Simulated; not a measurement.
# Bi3Se: which structure is lowest, part 3 of 4

Aim: relax 2 candidate structures of Bi3Se by the same steps and rank them by energy.

DFT PBE, scalar-relativistic, plane waves, PAW. The steps go on from the part before.

## Step 6: Coarse relaxation (candidate B)

The input, input.yaml:

```yaml
crystal:
  lattice:
    - [0.0, 4.0744141771, 4.0744141771]
    - [4.0744141771, 0.0, 4.0744141771]
    - [4.0744141771, 4.0744141771, 0.0]
  atoms:
    - { symbol: Bi, position: [0.5, 0.5, 0.5] }
    - { symbol: Bi, position: [0.25, 0.25, 0.25] }
    - { symbol: Bi, position: [0.75, 0.75, 0.75] }
    - { symbol: Se, position: [0.0, 0.0, 0.0] }
basis:
  ecutwfc: 420
kpoints:
  mp_grid: { grid: [4, 4, 4] }
hamiltonian:
  xc: pbe
scf:
  occupations: { method: gaussian, width: 0.1 }
  lower_state_search: "off"
output:
  forces: true
  stress: true
  eigenvalues: true
relax:
  adjacent_minimum: "off"
  f_tol: 0.04
  max_steps: 70
  cell: { stress_tol: 0.4 }
```

On the command line:

```sh
dft run input.yaml --threads 1 --pin off --max-ram 2560MiB --backend cpu --events-out ev --progress --plain --runs-dir out
```

What it wrote:

```text
Warning: RAYON_NUM_THREADS=1 ignored (pool sized by the plan → 1); use --threads N
Engine: dft, x86_64-unknown-linux-gnu
Pseudopotentials: kind: paw
Pseudopotential: Bi, paw, valence charge 15, recommended cutoff 420 eV (normal), Bi.paw
Pseudopotential: Se, paw, valence charge 16, recommended cutoff 420 eV (normal), Se.paw
Functional definition: PBE
  parameter kappa = 0.804
  parameter beta = 0.06672455060314922
  exchange = pbe_x(kappa = kappa, mu = beta*pi^2/3)
  correlation = pbe_c(beta = beta)
Crystal: 4 atoms, lattice volume = 135.277 Å³
Basis set: ecut = 420 eV, 2685 PW (Γ), exchange–correlation on 80×80×80 points (8 copies of the dense FFT grid, shifted against one another)
Bands: 37, of which v1, the nominal top of the filled ones, is band 31 counted from 1 (30 counted from 0)
Symmetry: 48 space group operations
Space group: Fm-3m (ITA 225), of the structure as read, at distance tolerance 5.1e-5 Å
k-points: 8 of 64
Non-local potential: Bi, projectors of the file, l = 0: 2, l = 1: 2, l = 2: 2, l = 3: 2
Non-local potential: Se, projectors of the file, l = 0: 2, l = 1: 2, l = 2: 3, l = 3: 1
PAW form: soft (Blöchl's): semilocal exchange-correlation on the pseudo side does not see the compensation charge
PAW one-centre angular grid: Bi, 590 points (default); XC on 64 Gauss nodes
PAW one-centre angular grid: Se, 590 points (default); XC on 64 Gauss nodes
Initial density: superposition of atomic densities (neutral atoms: chi_scale 0, normalization atom), corrected by the library's trained network
Initial wavefunctions: pseudopotential atomic-orbital guess
Functional: x = pbe(κ = 0.804, μ = 0.2195149727645171), c = pbe(β = 0.06672455060314922)
SCF iter   1: F=—  HF=-42658.094969 eV  |F-HF|=—  |Δ(HF+E_count)|=         —  Δρ=1.75e-3  dr2=1.29e-2  ethr=1.77e-3  ⟨swp⟩=9.5  Hψ=1327  notcnv=0
preconditioner: auto → Resta (q_TF=auto, 2.389 Å⁻¹)  ε∞=4.5  [insulator: Δε(μ)=0.140 eV  Ē_g=7.849 eV  σ=0.100 eV  W_gap=0.52  n_scr=26 (ndim 8)  ℏωp=14.6 eV  f_vac=0.000  D(μ)=2.49/eV (n_scr^D=14)  ε∞_Penn≈4.5]
SCF iter   2: F=—  HF=-42658.092398 eV  |F-HF|=—  |Δ(HF+E_count)|=   2.57e-3  Δρ=9.71e-4  dr2=3.89e-3  ethr=2.12e-5  ⟨swp⟩=1.1  Hψ=361  notcnv=0
SCF iter   3: F=—  HF=-42658.092110 eV  |F-HF|=—  |Δ(HF+E_count)|=   2.88e-4  Δρ=2.22e-4  dr2=4.35e-5  ethr=6.38e-6  ⟨swp⟩=2.1  Hψ=334  notcnv=0
SCF iter   4: F=—  HF=-42658.092071 eV  |F-HF|=—  |Δ(HF+E_count)|=   3.95e-5  Δρ=9.90e-5  dr2=1.05e-5  ethr=7.13e-8  ⟨swp⟩=2.1  Hψ=533  notcnv=0
SCF iter   5: F=—  HF=-42658.092074 eV  |F-HF|=—  |Δ(HF+E_count)|=   2.98e-6  Δρ=4.75e-5  dr2=2.82e-6  ethr=1.73e-8  ⟨swp⟩=2.0  Hψ=527  notcnv=0
SCF iter   6: F=—  HF=-42658.092072 eV  |F-HF|=—  |Δ(HF+E_count)|=   1.25e-6  Δρ=1.89e-5  dr2=3.62e-7  ethr=4.63e-9  ⟨swp⟩=2.0  Hψ=516  notcnv=0
SCF iter   7: F=-42658.092072 eV  HF=-42658.092072 eV  |F-HF|=1.28e-8  |Δ(HF+E_count)|=   9.67e-8  Δρ=3.05e-6  dr2=1.64e-8  ethr=1.64e-10  ⟨swp⟩=9.9  Hψ=1408  notcnv=0
SCF 1 converged in 7 iterations: F = -42658.092072 eV  dr2 = 1.64e-8
relax step   1: F+E_penalty+E_count = -42658.09207230 eV  Δ(F+E_penalty+E_count) = +0.000e0 eV  max|allowed force component| = 1.156e-18 eV/Å  Δτ_max = 0.0000 Å  P = -6.713 GPa  Ω = 135.277 Å³  (7 SCF iters, dr2 threshold 1.00e-7 eV, accepted)
Crystal: 4 atoms, lattice volume = 116.442 Å³
Basis set: ecut = 420 eV, 2229 PW (Γ), exchange–correlation on 80×80×80 points (8 copies of the dense FFT grid, shifted against one another)
Initial density: handed on by an earlier stage of this run
Initial wavefunctions: those handed on with the density
iter 1 solved again at ethr=1.05e-4 eV; its pass at ethr=3.10e-3 eV (dr2=6.40e-2 eV) is discarded
SCF iter   1: F=—  HF=-42658.618874 eV  |F-HF|=—  |Δ(HF+E_count)|=         —  Δρ=4.19e-3  dr2=6.34e-2  ethr=1.05e-4  ⟨swp⟩=1.9  Hψ=1563  notcnv=0
preconditioner: auto → Resta (q_TF=auto, 2.450 Å⁻¹)  ε∞=2.7  [insulator: Δε(μ)=0.149 eV  Ē_g=18.660 eV  σ=0.100 eV  W_gap=0.53  n_scr=26 (ndim 8)  ℏωp=24.6 eV  f_vac=0.000  D(μ)=2.41/eV (n_scr^D=14)  ε∞_Penn≈2.7]
SCF iter   2: F=—  HF=-42658.608124 eV  |F-HF|=—  |Δ(HF+E_count)|=   1.07e-2  Δρ=2.11e-3  dr2=1.52e-2  ethr=1.04e-4  ⟨swp⟩=1.4  Hψ=299  notcnv=0
SCF iter   3: F=—  HF=-42658.605050 eV  |F-HF|=—  |Δ(HF+E_count)|=   3.07e-3  Δρ=2.53e-4  dr2=7.53e-5  ethr=2.50e-5  ⟨swp⟩=2.0  Hψ=347  notcnv=0
SCF iter   4: F=—  HF=-42658.605125 eV  |F-HF|=—  |Δ(HF+E_count)|=   7.44e-5  Δρ=9.75e-5  dr2=1.10e-5  ethr=1.23e-7  ⟨swp⟩=2.1  Hψ=544  notcnv=0
SCF iter   5: F=—  HF=-42658.605125 eV  |F-HF|=—  |Δ(HF+E_count)|=   5.60e-7  Δρ=2.41e-5  dr2=5.74e-7  ethr=1.80e-8  ⟨swp⟩=2.0  Hψ=543  notcnv=0
SCF iter   6: F=-42658.605126 eV  HF=-42658.605126 eV  |F-HF|=2.09e-8  |Δ(HF+E_count)|=   2.50e-7  Δρ=6.36e-6  dr2=3.20e-8  ethr=6.56e-10  ⟨swp⟩=5.9  Hψ=1176  notcnv=0
SCF 2 converged in 6 iterations: F = -42658.605126 eV  dr2 = 3.20e-8
relax step   2: F+E_penalty+E_count = -42658.60512557 eV  Δ(F+E_penalty+E_count) = -5.131e-1 eV  max|allowed force component| = 8.789e-17 eV/Å  Δτ_max = 0.0000 Å  P = -1.052 GPa  Ω = 116.442 Å³  energy of the carried Pulay correction = +3.072e-3 eV  (6 SCF iters, dr2 threshold 4.00e-7 eV, accepted)
Crystal: 4 atoms, lattice volume = 113.507 Å³
iter 1 solved again at ethr=3.15e-6 eV; its pass at ethr=3.10e-3 eV (dr2=1.92e-3 eV) is discarded
SCF iter   1: F=—  HF=-42658.612065 eV  |F-HF|=—  |Δ(HF+E_count)|=         —  Δρ=7.13e-4  dr2=1.72e-3  ethr=3.15e-6  ⟨swp⟩=2.5  Hψ=1635  notcnv=0
preconditioner: auto → Resta (q_TF=auto, 2.460 Å⁻¹)  ε∞=2.8  [insulator: Δε(μ)=0.209 eV  Ē_g=18.712 eV  σ=0.100 eV  W_gap=0.58  n_scr=26 (ndim 8)  ℏωp=24.9 eV  f_vac=0.000  D(μ)=2.12/eV (n_scr^D=14)  ε∞_Penn≈2.8]
SCF iter   2: F=—  HF=-42658.611770 eV  |F-HF|=—  |Δ(HF+E_count)|=   2.95e-4  Δρ=3.60e-4  dr2=3.97e-4  ethr=2.82e-6  ⟨swp⟩=1.2  Hψ=299  notcnv=0
SCF iter   3: F=—  HF=-42658.611683 eV  |F-HF|=—  |Δ(HF+E_count)|=   8.73e-5  Δρ=5.83e-5  dr2=5.63e-6  ethr=6.51e-7  ⟨swp⟩=2.0  Hψ=318  notcnv=0
SCF iter   4: F=—  HF=-42658.611681 eV  |F-HF|=—  |Δ(HF+E_count)|=   2.07e-6  Δρ=2.14e-5  dr2=5.64e-7  ethr=9.23e-9  ⟨swp⟩=2.0  Hψ=543  notcnv=0
iter 5 did not close the SCF: its close was put off for the readings that it lacked (scf_convergence_deferred on its scf_iter line)
SCF iter   5: F=-42658.611681 eV  HF=-42658.611681 eV  |F-HF|=1.93e-8  |Δ(HF+E_count)|=   2.52e-8  Δρ=6.39e-6  dr2=5.85e-8  ethr=9.25e-10  ⟨swp⟩=2.1  Hψ=543  notcnv=0
SCF iter   6: F=-42658.611681 eV  HF=-42658.611681 eV  |F-HF|=2.32e-9  |Δ(HF+E_count)|=   3.98e-9  Δρ=1.82e-6  dr2=4.86e-9  ethr=9.59e-11  ⟨swp⟩=2.0  Hψ=937  notcnv=0
SCF 3 converged in 6 iterations: F = -42658.611681 eV  dr2 = 4.86e-9
relax step   3: F+E_penalty+E_count = -42658.61168101 eV  Δ(F+E_penalty+E_count) = -6.555e-3 eV  max|allowed force component| = 9.714e-17 eV/Å  Δτ_max = 0.0000 Å  P = +0.430 GPa  Ω = 113.507 Å³  energy of the carried Pulay correction = +3.593e-3 eV  (6 SCF iters, dr2 threshold 4.00e-7 eV, accepted)
Crystal: 4 atoms, lattice volume = 114.343 Å³
iter 1 solved again at ethr=4.08e-7 eV; its pass at ethr=3.10e-3 eV (dr2=2.49e-4 eV) is discarded
SCF iter   1: F=—  HF=-42658.612636 eV  |F-HF|=—  |Δ(HF+E_count)|=         —  Δρ=2.07e-4  dr2=1.47e-4  ethr=4.08e-7  ⟨swp⟩=3.0  Hψ=1475  notcnv=0
preconditioner: auto → Resta (q_TF=auto, 2.457 Å⁻¹)  ε∞=2.8  [insulator: Δε(μ)=0.217 eV  Ē_g=18.679 eV  σ=0.100 eV  W_gap=0.58  n_scr=26 (ndim 8)  ℏωp=24.8 eV  f_vac=0.000  D(μ)=2.11/eV (n_scr^D=14)  ε∞_Penn≈2.8]
SCF iter   2: F=—  HF=-42658.612614 eV  |F-HF|=—  |Δ(HF+E_count)|=   2.28e-5  Δρ=1.06e-4  dr2=3.56e-5  ethr=2.40e-7  ⟨swp⟩=1.1  Hψ=297  notcnv=0
iter 3 did not close the SCF: its close was put off for the readings that it lacked (scf_convergence_deferred on its scf_iter line)
SCF iter   3: F=-42658.612606 eV  HF=-42658.612606 eV  |F-HF|=4.65e-8  |Δ(HF+E_count)|=   7.26e-6  Δρ=1.39e-5  dr2=1.97e-7  ethr=5.83e-8  ⟨swp⟩=2.0  Hψ=330  notcnv=0
iter 4 did not close the SCF: its close was put off for the readings that it lacked (scf_convergence_deferred on its scf_iter line)
SCF iter   4: F=-42658.612606 eV  HF=-42658.612606 eV  |F-HF|=3.52e-8  |Δ(HF+E_count)|=   5.69e-8  Δρ=5.14e-6  dr2=3.72e-8  ethr=3.23e-10  ⟨swp⟩=2.0  Hψ=543  notcnv=0
iter 5 did not close the SCF: its close was put off for the readings that it lacked (scf_convergence_deferred on its scf_iter line)
SCF iter   5: F=-42658.612606 eV  HF=-42658.612606 eV  |F-HF|=7.20e-10  |Δ(HF+E_count)|=   7.79e-9  Δρ=1.35e-6  dr2=1.74e-9  ethr=6.10e-11  ⟨swp⟩=2.0  Hψ=542  notcnv=0
SCF iter   6: F=-42658.612606 eV  HF=-42658.612606 eV  |F-HF|=7.28e-11  |Δ(HF+E_count)|=  4.87e-10  Δρ=3.63e-7  dr2=8.20e-11  ethr=2.85e-12  ⟨swp⟩=1.0  Hψ=708  notcnv=0
SCF 4 converged in 6 iterations: F = -42658.612606 eV  dr2 = 8.20e-11
relax step   4: F+E_penalty+E_count = -42658.61260632 eV  Δ(F+E_penalty+E_count) = -9.253e-4 eV  max|allowed force component| = 9.657e-17 eV/Å  Δτ_max = 0.0000 Å  P = -0.015 GPa  Ω = 114.343 Å³  energy of the carried Pulay correction = +3.444e-3 eV  (6 SCF iters, dr2 threshold 4.00e-7 eV, accepted)
Initial wavefunctions: pseudopotential atomic-orbital guess (no wavefunctions were taken with the density)
iter 1 solved again at ethr=1.93e-7 eV; its pass at ethr=3.10e-3 eV (dr2=1.18e-4 eV) is discarded
SCF iter   1: F=—  HF=-42658.609188 eV  |F-HF|=—  |Δ(HF+E_count)|=         —  Δρ=2.01e-4  dr2=8.58e-6  ethr=1.93e-7  ⟨swp⟩=3.1  Hψ=2195  notcnv=0
preconditioner: auto → Resta (q_TF=auto, 2.457 Å⁻¹)  ε∞=2.8  [insulator: Δε(μ)=0.214 eV  Ē_g=18.681 eV  σ=0.100 eV  W_gap=0.58  n_scr=26 (ndim 8)  ℏωp=24.8 eV  f_vac=0.000  D(μ)=2.11/eV (n_scr^D=14)  ε∞_Penn≈2.8]
SCF iter   2: F=—  HF=-42658.609205 eV  |F-HF|=—  |Δ(HF+E_count)|=   1.71e-5  Δρ=1.01e-4  dr2=1.93e-6  ethr=1.41e-8  ⟨swp⟩=2.0  Hψ=488  notcnv=0
SCF iter   3: F=—  HF=-42658.609203 eV  |F-HF|=—  |Δ(HF+E_count)|=   1.82e-6  Δρ=1.78e-5  dr2=6.02e-8  ethr=3.17e-9  ⟨swp⟩=3.0  Hψ=510  notcnv=0
iter 4 did not close the SCF: its close was put off for the readings that it lacked (scf_convergence_deferred on its scf_iter line)
SCF iter   4: F=-42658.609203 eV  HF=-42658.609203 eV  |F-HF|=9.24e-10  |Δ(HF+E_count)|=   8.78e-8  Δρ=2.19e-6  dr2=2.15e-9  ethr=9.88e-11  ⟨swp⟩=2.0  Hψ=543  notcnv=0
iter 5 did not close the SCF: its close was put off for the readings that it lacked (scf_convergence_deferred on its scf_iter line)
SCF iter   5: F=-42658.609203 eV  HF=-42658.609203 eV  |F-HF|=2.18e-11  |Δ(HF+E_count)|=  9.39e-10  Δρ=5.65e-7  dr2=1.80e-10  ethr=3.53e-12  ⟨swp⟩=2.0  Hψ=544  notcnv=0
SCF iter   6: F=-42658.609203 eV  HF=-42658.609203 eV  |F-HF|=0.00e0  |Δ(HF+E_count)|=  3.64e-11  Δρ=4.76e-8  dr2=2.37e-12  ethr=1.00e-12  ⟨swp⟩=3.4  Hψ=932  notcnv=0
SCF 5 converged in 6 iterations: F = -42658.609203 eV  dr2 = 2.37e-12
relax step   5: F+E_penalty+E_count = -42658.60920312 eV  Δ(F+E_penalty+E_count) = +3.403e-3 eV  max|allowed force component| = 9.425e-17 eV/Å  Δτ_max = 0.0000 Å  P = -0.023 GPa  Ω = 114.343 Å³  stress off target by 2.25e-2 GPa  SCF on the basis re-selected at this cell (its energy is not comparable with the rows above)  (6 SCF iters)
basis re-selected at this cell: Δ(F+E_penalty+E_count) = +3.403e-3 eV, ΔP = -0.008 GPa vs the last step (what re-selecting the basis moved, of the pressure what is left beyond the Pulay correction that the steps carried, after the strain that the cell walked since its last selection, with what the two solves' SCF thresholds leave and, on support functions, any second-order correction that the steps lacked; it is no measure of the basis error at this ecutwfc). This SCF's stress stands 2.25e-2 GPa from its target on what of the cell is left free (relax.cell.stress_tol is 4.00e-1 GPa) and its largest allowed force component is 9.43e-17 eV/Å (relax.f_tol is 4.00e-2 eV/Å): within both
SCF converged after 6 iterations
Free energy (F): -42658.609203 eV
Harris-Foulkes:  -42658.609203 eV  (|F-HF|=0.00e0)
Internal energy: -42658.598637 eV  (E = F + TS)
E sigma→0 (E₀):  -42658.603920 eV
Entropy (-TS):   -0.010566 eV (-2.641 meV/atom)
Fermi energy:    11.425567 eV
--- Per-component energies (eV) ---
  E_band       = -590.484680
  E_kinetic    = 1022.548064
  E_local      = -6428.611369  (includes V_loc(G=0)·N_el)
  E_nonlocal   = 1085.689416
  E_hartree    = 2450.399117
  E_xc         = -558.079910
  E_vxc        = -530.848867  (∫ρ·V_xc dr)
  E_paw        = -33900.856866  (= ΣΔE_a)
  E_vpaw       = -640.058104  (= ΣTr[D̂ρ^β])
  E_aug_tail   = -0.001938  (compensation charges beyond the density's cutoff)
  E_ewald      = -6329.685152
  E_smearing   = -0.010566  (= −TS)
  E_closure    = 0.000000  (closes the sum)
  Σ components = -42658.609203   (vs F -42658.609203, Δ=0.00e0)
--- Forces (eV/Å), atoms counted from 1 ---
  atom   1  Bi     0.00000000     0.00000000     0.00000000
  atom   2  Bi     0.00000000     0.00000000     0.00000000
  atom   3  Bi    -0.00000000    -0.00000000    -0.00000000
  atom   4  Se     0.00000000     0.00000000    -0.00000000
  max |Σ_I F_I| component: 6.94e-18 eV/Å
--- Stress (GPa, compression-positive) ---
       -0.022504      -0.000000      -0.000000
       -0.000000      -0.022504      -0.000000
       -0.000000      -0.000000      -0.022504
  P = ⅓ Tr σ = -0.0225 GPa (-0.225 kbar)
--- Band table (eV; the first three rows and the last of 8) ---
  k-point 0: bands = ["-36.1498", "-36.1498", "-36.1498", "-36.1498", "-36.1498", "-11.7612", "-11.7612", "-11.7287", "-11.7287", "-11.7287", "-11.7138", "-11.7138", "-11.7138", "-11.6694", "-11.6694", "-11.2837", "-11.2837", "-11.2837", "-11.2778", "-11.2778", "-2.5721", "0.2332", "1.6284", "3.1175", "8.5378", "8.5378", "8.5378", "9.1513", "9.1513", "9.1513", "9.6282", "9.6282", "9.6282", "15.3063", "15.3063", "16.0064", "16.0064"]
  k-point 1: bands = ["-36.1498", "-36.1498", "-36.1498", "-36.1498", "-36.1498", "-11.7463", "-11.7463", "-11.7368", "-11.7325", "-11.7325", "-11.7127", "-11.7127", "-11.7029", "-11.6821", "-11.6821", "-11.2887", "-11.2825", "-11.2825", "-11.2773", "-11.2773", "-2.1800", "0.0389", "1.2713", "2.4999", "7.7532", "7.9944", "7.9944", "8.8556", "8.8556", "10.7130", "10.7130", "10.7442", "12.4199", "13.4435", "15.2453", "15.2453", "16.8030"]
  k-point 2: bands = ["-36.1498", "-36.1498", "-36.1498", "-36.1498", "-36.1498", "-11.7363", "-11.7363", "-11.7260", "-11.7146", "-11.7146", "-11.7124", "-11.7124", "-11.7120", "-11.7104", "-11.7104", "-11.2925", "-11.2854", "-11.2854", "-11.2730", "-11.2730", "-1.4332", "-0.5678", "0.9103", "1.9682", "7.9031", "7.9031", "8.2840", "8.2840", "9.3137", "9.6883", "12.4704", "12.4704", "13.4283", "13.6556", "13.6556", "14.9493", "19.5269"]
  k-point 7: bands = ["-36.1498", "-36.1498", "-36.1498", "-36.1498", "-36.1498", "-11.7386", "-11.7386", "-11.7321", "-11.7256", "-11.7252", "-11.7231", "-11.7231", "-11.7012", "-11.6888", "-11.6888", "-11.2857", "-11.2853", "-11.2853", "-11.2841", "-11.2690", "-1.1021", "0.3984", "0.3984", "0.5413", "7.6170", "7.7572", "7.8668", "7.8668", "11.4111", "11.4111", "12.7987", "12.9669", "13.0719", "13.9568", "14.1446", "14.1446", "18.4085"]
--- Relaxed structure (4 steps of the walk, 4 accepted, 1 SCFs on fresh bases) ---
  F+E_penalty+E_count = -42658.60920312 eV   max|allowed force component| = 9.425e-17 eV/Å   (the final SCF, on the basis selected at the relaxed cell)
  cell:  # Å, volume = 114.3431 Å³
    - [9.776745088118412e-34, 3.852357858686421, 3.852357858686421]
    - [3.852357858686421, 1.2419969330182981e-34, 3.852357858686421]
    - [3.852357858686421, 3.852357858686421, 1.1209818472370297e-33]
  atoms:
    - { symbol: Bi, position: [0.5, 0.5, 0.5] }
    - { symbol: Bi, position: [0.25, 0.25, 0.25] }
    - { symbol: Bi, position: [0.75, 0.75, 0.75] }
    - { symbol: Se, position: [-1.3046607101875484e-34, 7.99050637866091e-35, 1.7798114301107225e-34] }
```

Wall time 7.3 s (1 thread of Intel Xeon 6975P-C (Granite Rapids), shared host); peak memory 0.46 GiB.

The steps of the relaxation:

```
step  E - E(step 1) (eV/cell)  largest force component (eV/Å)  pressure (GPa)  volume (Å³)
   1                   0.0000                          0.0000           -6.71       135.28
   2                  -0.5131                          0.0000           -1.05       116.44
   3                  -0.5196                          0.0000            0.43       113.51
   4                  -0.5205                          0.0000           -0.01       114.34
   5                  -0.5171                          0.0000           -0.02       114.34
```

Step 1 is the start. Step 5 repeats the geometry before it on a plane-wave basis chosen anew for that cell, so its energy need not be comparable with the rows above.

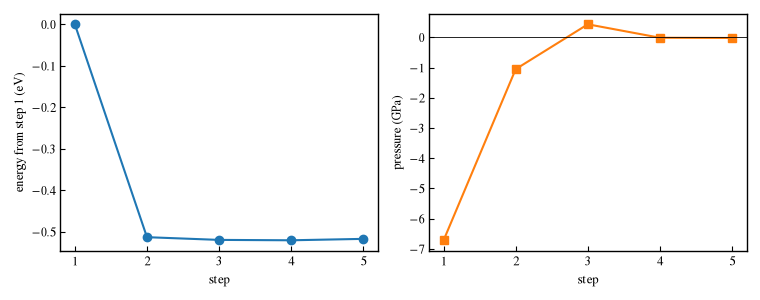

Energy and pressure along the relaxation.

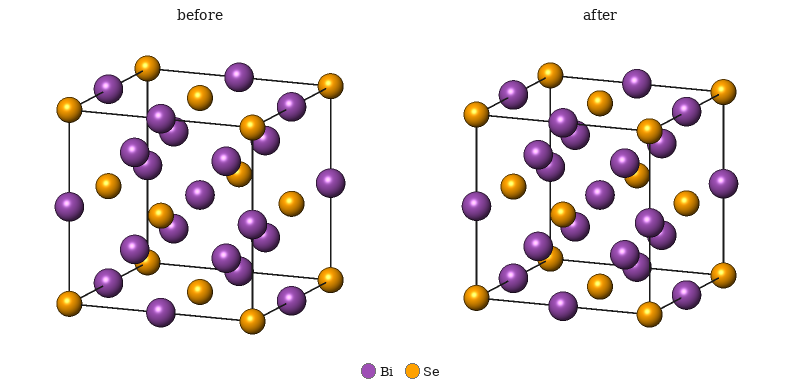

Before and after, at one scale.

Lengths and angles in the start's conventional setting:

|  | before | after | change |
| --- | --- | --- | --- |
| a (Å) | 8.149 | 7.705 | -5.5 % |
| b (Å) | 8.149 | 7.705 | -5.5 % |
| c (Å) | 8.149 | 7.705 | -5.5 % |
| volume (Å³/atom) | 33.82 | 28.59 | -15.5 % |
| shortest distance (Å) | 3.529 | 3.336 | -5.5 % |
| space group (0.01 Å) | Fm-3m | Fm-3m | same |

The run keeps the 48 symmetry operations of the start, so it could not have lowered the symmetry.

(Continued in part 4 of 4.)
